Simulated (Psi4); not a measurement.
**CF₂: field calculation**

System: CF₂, SMILES F[C]F.
Method: MP2/cc-pVTZ-F12, RHF, sfX2C, in an applied electric field (Psi4 1.11).

The run did not end well. The geometry comes from this level: GFN2-xTB.

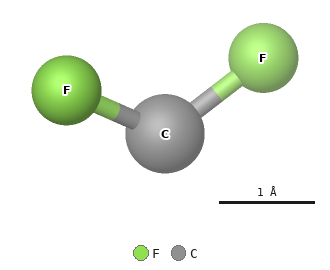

Fig. 1: The structure (ball-and-stick view, seen at a tilt). Bond lengths as drawn: C–F 1.32 Å.

Input file (cf2.in):
```
memory 1.6 GB

molecule system {
  0 1
  F
  C 1 1.319619
  F 2 1.319851 1 118.34017
  units angstrom
  symmetry c1
  no_reorient
  no_com
}

set {
  basis cc-pVTZ-F12
  scf_type df
  mp2_type df
  perturb_h true
  perturb_with dipole
  perturb_dipole [0.0, 0.0, 0.01]
  diis false
  scf_initial_accelerator none
  guess core
  maxiter 100
  relativistic x2c
}

e_tot, wfn = energy("mp2", return_wfn=True)
```

Machine: 1 thread of Intel Xeon (Sapphire Rapids), 16 GiB of memory available, shared host.

Launched with:
```bash
psi4 -n 1 cf2.in cf2.out
```

What the program printed:
```
Psi4 1.11 release

Relativistic analytic gradients are not implemented yet, re-routing to finite differences.

   => Loading Basis Set <=

    Name: CC-PVTZ-F12
    Role: ORBITAL
    Keyword: BASIS

         ---------------------------------------------------------
                                   SCF
                              RHF Reference
                        1 Threads,   1525 MiB Core
         ---------------------------------------------------------

  ==> Geometry <==

    Molecular point group: c1
    Full point group: Cs

    Geometry (in Angstrom), charge = 0, multiplicity = 1:

       Center              X                  Y                   Z               Mass
    ------------   -----------------  -----------------  -----------------  -----------------
         F           -0.441421870572     1.056254440503     0.000000000000    18.998403162730
         C           -0.441421870572    -0.263364559497     0.000000000000    12.000000000000
         F            0.720238063781    -0.889904948554     0.000000000000    18.998403162730

  Running in c1 symmetry.

  Rotational constants: A =      4.04077  B =      0.34546  C =      0.31825 [cm^-1]
  Rotational constants: A = 121139.20425  B =  10356.69911  C =   9540.99905 [MHz]
  Nuclear repulsion =   62.216764259071482

  Charge       = 0
  Multiplicity = 1
  Electrons    = 24
  Nalpha       = 12
  Nbeta        = 12

  ==> Algorithm <==

  SCF Algorithm Type is DF.
  DIIS disabled.
  MOM disabled.
  Fractional occupation disabled.
  Guess Type is CORE.
  Energy threshold   = 1.00e-08
  Density threshold  = 1.00e-08
  Integral threshold = 1.00e-12

  ==> Primary Basis <==

  Basis Set: CC-PVTZ-F12
    Blend: CC-PVTZ-F12
    Number of shells: 51
    Number of basis functions: 159
    Number of Cartesian functions: 186
    Spherical Harmonics?: true
    Max angular momentum: 3

   => Loading Basis Set <=

    Name: (CC-PVTZ-F12 AUX)
    Role: JKFIT
    Keyword: DF_BASIS_SCF

   => Loading Basis Set <=

    Name: (CC-PVTZ-F12 AUX)
    Role: DECON
    Keyword: BASIS_RELATIVISTIC

  ==> Integral Setup <==

  DFHelper Memory: AOs need 0.066 GiB; user supplied 1.118 GiB.
  SCF_SUBTYPE=INCORE selected. In-core MEM_DF algorithm will be used.
  Using in-core AOs.

  ==> MemDFJK: Density-Fitted J/K Matrices <==

    J tasked:                   Yes
    K tasked:                   Yes
    wK tasked:                   No
    Memory [MiB]:              1144
    Algorithm:                 Core
    Schwarz Cutoff:           1E-12
    Mask sparsity (%):       2.3971
    Fitting Condition:        1E-10

   => Auxiliary Basis Set <=

  Basis Set: (CC-PVTZ-F12 AUX)
    Blend: CC-PVQZ-JKFIT
    Number of shells: 84
    Number of basis functions: 318
    Number of Cartesian functions: 426
    Spherical Harmonics?: true
    Max angular momentum: 5

 OEINTS: Using relativistic (X2C) overlap, kinetic, and potential integrals.
  Perturbing V by 0.010000 mu(z).

  perturb_with = DIPOLE         ------------------------------------------------------------
         Spin-Free X2C Integrals at the One-Electron Level (SFX2C-1e)
         ------------------------------------------------------------

  ==> X2C Options <==

    Computational Basis: CC-PVTZ-F12
    X2C Basis: (CC-PVTZ-F12 AUX)
    The X2C Hamiltonian will be computed in the X2C Basis

    Perturbing V by 0.010000 mu(z).

    Comparing only 159 out of 189 elements of H_Dirac

    The 1-norm of |H_X2C - H_Dirac| is: 101.688582084882

    WARNING: The X2C and Dirac Hamiltonians have substatially different eigenvalues!
             This is probably caused by the recontraction of the basis set.

  Minimum eigenvalue in the overlap matrix is 4.6097600322E-04.
  Reciprocal condition number of the overlap matrix is 6.9243377491E-05.
    Using symmetric orthogonalization.

  ==> Pre-Iterations <==

  SCF Guess: Core (One-Electron) Hamiltonian.

   -------------------------------------------------------
    Irrep   Nso     Nmo     Nalpha   Nbeta   Ndocc  Nsocc
   -------------------------------------------------------
     A        159     159      12      12      12       0
   -------------------------------------------------------
    Total     159     159      12      12      12       0
   -------------------------------------------------------

  ==> Iterations <==

                           Total Energy        Delta E     RMS |[F,P]|

   @DF-RHF iter   1:  -202.94499593561812   -2.02945e+02   1.04908e-01
   @DF-RHF iter   2:  -202.40523636430976    5.39760e-01   3.29271e-02
   @DF-RHF iter   3:  -223.58303776450830   -2.11778e+01   4.80987e-02
   @DF-RHF iter   4:  -214.08192345744308    9.50111e+00   3.30178e-02
   @DF-RHF iter   5:  -226.11747025628392   -1.20355e+01   4.16180e-02
   @DF-RHF iter   6:  -216.04774845013071    1.00697e+01   3.16280e-02
   @DF-RHF iter   7:  -226.60241203954766   -1.05547e+01   4.00511e-02
   @DF-RHF iter   8:  -216.23214325148695    1.03703e+01   3.16380e-02
   @DF-RHF iter   9:  -226.63359711352729   -1.04015e+01   3.97901e-02
   @DF-RHF iter  10:  -216.17433498353810    1.04593e+01   3.17767e-02
[... 80 lines of further cycles ...]
   @DF-RHF iter  91:  -226.55133889739753   -1.05262e+01   3.97950e-02
   @DF-RHF iter  92:  -216.02517656690259    1.05262e+01   3.20060e-02
   @DF-RHF iter  93:  -226.55133889739722   -1.05262e+01   3.97950e-02
   @DF-RHF iter  94:  -216.02517656690020    1.05262e+01   3.20060e-02
   @DF-RHF iter  95:  -226.55133889739614   -1.05262e+01   3.97950e-02
   @DF-RHF iter  96:  -216.02517656690006    1.05262e+01   3.20060e-02
   @DF-RHF iter  97:  -226.55133889739585   -1.05262e+01   3.97950e-02
   @DF-RHF iter  98:  -216.02517656689963    1.05262e+01   3.20060e-02
   @DF-RHF iter  99:  -226.55133889739582   -1.05262e+01   3.97950e-02
   @DF-RHF iter 100:  -216.02517656689901    1.05262e+01   3.20060e-02

PsiException: Could not converge SCF iterations in 100 iterations.

  Failed to converge.

psi4.driver.p4util.exceptions.SCFConvergenceError: Could not converge SCF iterations in 100 iterations.

Printing out the relevant lines from the Psithon --> Python processed input file:
    core.set_global_option("DIIS", "false")
    core.set_global_option("SCF_INITIAL_ACCELERATOR", "none")
    core.set_global_option("GUESS", "core")
    core.set_global_option("MAXITER", 100)
    core.set_global_option("RELATIVISTIC", "x2c")
--> e_tot, wfn = energy("mp2", return_wfn=True)

!-------------------------------------------------------!
!                                                       !
!  Could not converge SCF iterations in 100 iterations. !
!                                                       !
!-------------------------------------------------------!

    Psi4 run time: 0:00:03.05
```

Outcome:

| quantity | value |
| --- | --- |
| outcome | not converged |
| wall time | 4.2 s |
| peak memory | 0.26 GiB |

Some settings of this run were drawn to be unusual or wrong (diis set to false; scf_initial_accelerator set to none; guess set to core; maxiter set to 100). The run did not converge: “Could not converge SCF iterations in 100 iterations.” Its last values are not results.
